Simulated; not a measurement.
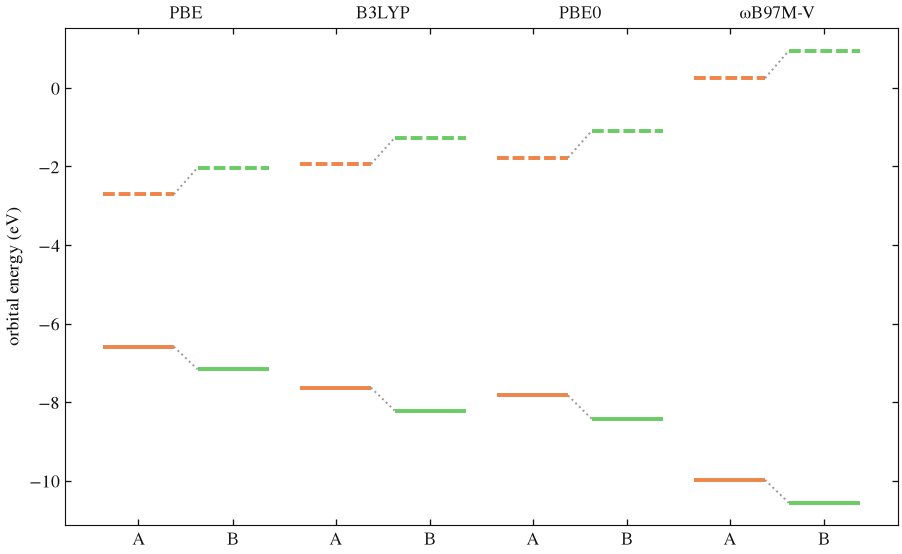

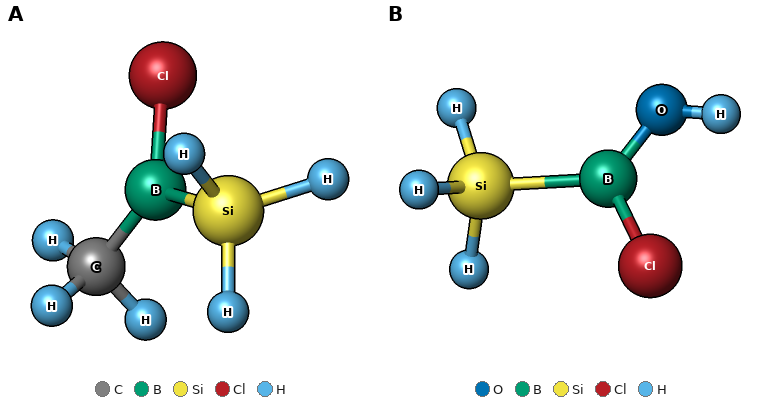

One change: A, CH₆BClSi (SMILES CB([SiH3])Cl), becomes B, BSiH₄OCl (SMILES OB([SiH3])Cl). CH₃ on B is replaced by OH. HOMO (solid) and LUMO (dashed) computed in def2-TZVPP at PBE0-D4/def2-TZVP geometries, both minima by their frequencies, gas phase. Empty levels above zero depend strongly on the basis.

Question: What does the change do to HOMO and LUMO?

Answer: PBE: the HOMO falls by 0.58 eV, the LUMO rises by 0.68 eV, and the separation goes from 3.88 to 5.14 eV. B3LYP: the HOMO falls by 0.58 eV, the LUMO rises by 0.67 eV, and the separation goes from 5.69 to 6.94 eV. PBE0: the HOMO falls by 0.60 eV, the LUMO rises by 0.68 eV, and the separation goes from 6.06 to 7.33 eV. ωB97M-V: the HOMO falls by 0.58 eV, the LUMO rises by 0.69 eV, and the separation goes from 10.23 to 11.51 eV.

Question: Do the functionals agree on the effect?

Answer: They agree on the direction for both levels; the HOMO shift lies between −0.60 and −0.58 eV and the LUMO shift between 0.67 and 0.69 eV, while the separations themselves differ by up to 6.4 eV between functionals.
